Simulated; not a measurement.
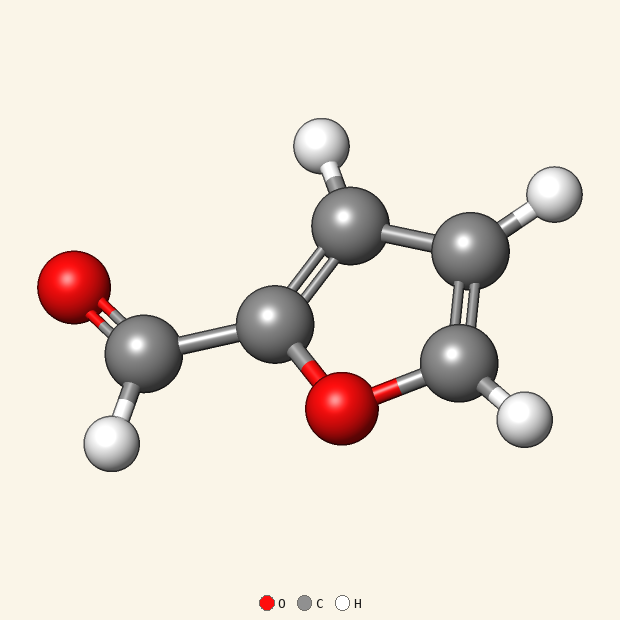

Multiple sticks mark multiple bonds (one Kekulé form).

The computed structure is the end point of a PBE0-D4/def2-TZVP optimisation.

Question: Which formula does it have?

Answer: C₅H₄O₂, 11 atoms: 5 carbon, 4 hydrogen and 2 oxygen.

Question: What is the point group of this geometry?

Answer: Cs.

Question: Does it have rings?

Answer: Independent rings (smallest set): 1 of 5 members, 1 of them aromatic.

Question: Give a SMILES string for it.

Answer: O=Cc1ccco1

More results for the same structure follow; atom numbers are the same in all pictures, views and colours differ.

Geometry

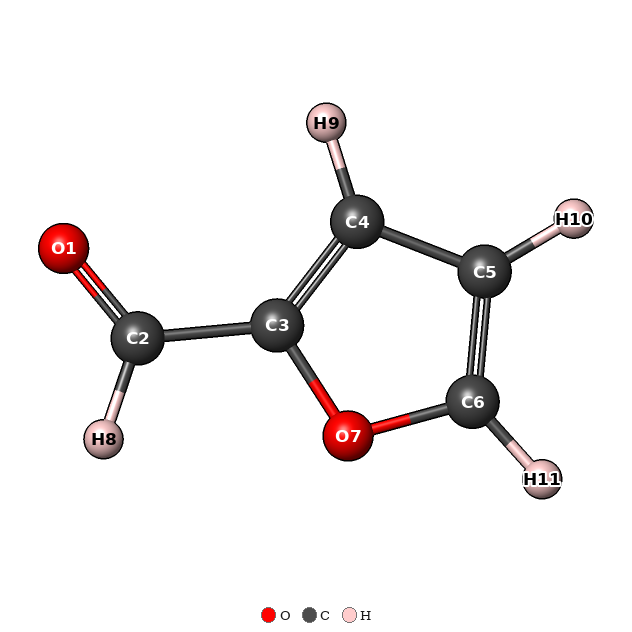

Estimate the angles O1–C2–C3, C2–C3–O7, C3–C2–H8, C3–C4–C5, C4–C3–O7, C4–C5–C6, C4–C5–H10, C5–C4–H9, C5–C6–O7, C5–C6–H11, C6–C5–H10, O7–C6–H11.

```tsv
angle	degrees
O1–C2–C3	123.8
C2–C3–O7	117.1
C3–C2–H8	114.3
C3–C4–C5	106.3
C4–C3–O7	109.8
C4–C5–C6	105.9
C4–C5–H10	127.8
C5–C4–H9	128.4
C5–C6–O7	111.0
C5–C6–H11	132.8
C6–C5–H10	126.3
O7–C6–H11	116.2
```

Thermal motion

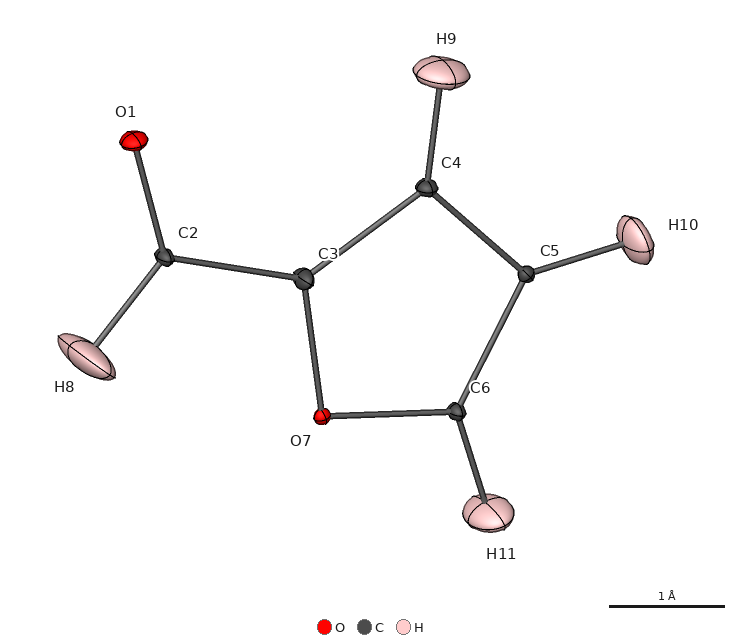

Displacement ellipsoids at the 50 % level, from the internal vibrations of the free molecule (harmonic, no overall translation or rotation; no half-axis is drawn under 0.075 Å). Vibrations computed with RKS PBE0-D4/def2-TZVP. Temperature: 400 K.

Question: Which atom moves most?

Answer: H8, with U_eq = 0.0357 Å².

Question: Does H8 move more along its bond or across it?

Answer: Across it: the root-mean-square amplitude is 0.080 Å along the bond and up to 0.285 Å across, since bending and torsion are softer than stretching.

List U_eq and the three principal root-mean-square amplitudes for each kind of atom.

| atom | U_eq (Å²) | rms amplitudes (Å) |
| --- | --- | --- |
| O1 | 0.0051 | 0.033, 0.078, 0.090 |
| C2 | 0.0030 | 0.033, 0.040, 0.079 |
| C3 | 0.0045 | 0.031, 0.059, 0.095 |
| C4 | 0.0034 | 0.034, 0.061, 0.073 |
| C5 | 0.0022 | 0.032, 0.051, 0.054 |
| C6 | 0.0026 | 0.034, 0.039, 0.072 |
| O7 | 0.0017 | 0.030, 0.045, 0.048 |
| H8 | 0.0357 | 0.080, 0.140, 0.285 |
| H9 | 0.0204 | 0.077, 0.157, 0.175 |
| H10 | 0.0188 | 0.078, 0.142, 0.173 |
| H11 | 0.0212 | 0.077, 0.132, 0.201 |

Levels of theory compared

Program: an electronic-structure code.

Compare HOMO–LUMO gap (eV) at these levels: B3LYP-D4/def2-TZVPP; B97M-V/def2-TZVPP; BHLYP-D4/def2-TZVPP; CAM-B3LYP-D4/def2-TZVPP; PBE-D4/def2-TZVPP; PBE0-D4/def2-SVP; revPBE-D4/def2-TZVPP; ωB97M-V/def2-QZVPP; ωB97M-V/def2-TZVPP; ωB97X-V/def2-TZVPP.

| level | HOMO–LUMO gap (eV) |
| --- | --- |
| B3LYP-D4/def2-TZVPP | 5.03 |
| B97M-V/def2-TZVPP | 3.89 |
| BHLYP-D4/def2-TZVPP | 7.29 |
| CAM-B3LYP-D4/def2-TZVPP | 7.75 |
| PBE-D4/def2-TZVPP | 3.19 |
| PBE0-D4/def2-SVP | 5.57 |
| revPBE-D4/def2-TZVPP | 3.22 |
| ωB97M-V/def2-QZVPP | 9.55 |
| ωB97M-V/def2-TZVPP | 9.60 |
| ωB97X-V/def2-TZVPP | 9.73 |

Vibrations

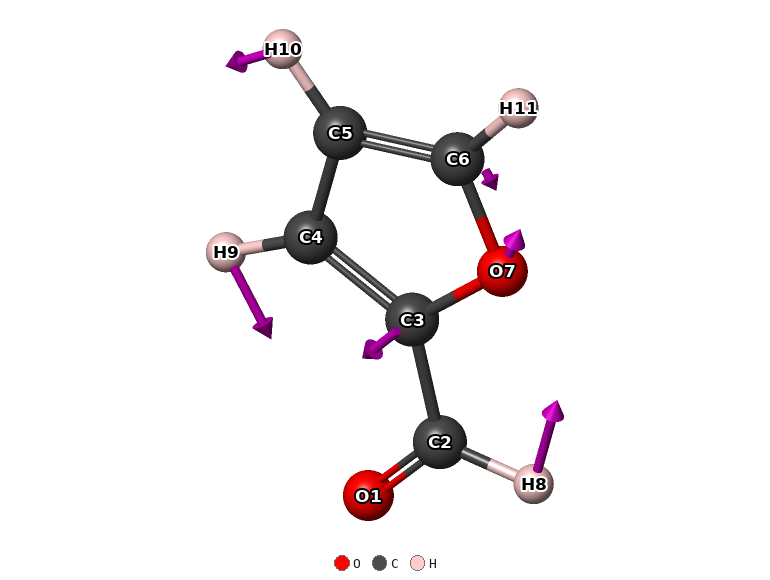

The arrows show one normal mode. Harmonic vibrations computed with RKS PBE0-D4/def2-TZVP at a stationary point of the same level.

Question: At what wavenumber does it lie?

Answer: 1256 cm⁻¹; it is mode 17 of 27 counted from the lowest.

Run times: 12 timed runs behind this (inputs of 11 atoms) took 1.6 s to 4.2 min of wall time each (median 8.3 s), on 4 threads of Arm Neoverse V1. For example: PBE0-D4/def2-SVP single point, 1.6 s; PBE-D4/def2-TZVPP single point, 3.5 s; CAM-B3LYP-D4/def2-TZVPP single point, 4.7 s; B97M-V/def2-TZVPP single point, 13 s; wB97M-V/def2-QZVPP single point, 27 s; PBE0-D4/def2-TZVP vibrational analysis, 4.2 min. Launch command: `dft run in.yaml --threads 4 --pin off --events-out ev --progress --plain --max-ram 10444MiB`. Each time covers all that its run computed. The hosts were shared with other jobs. The program was a development build.
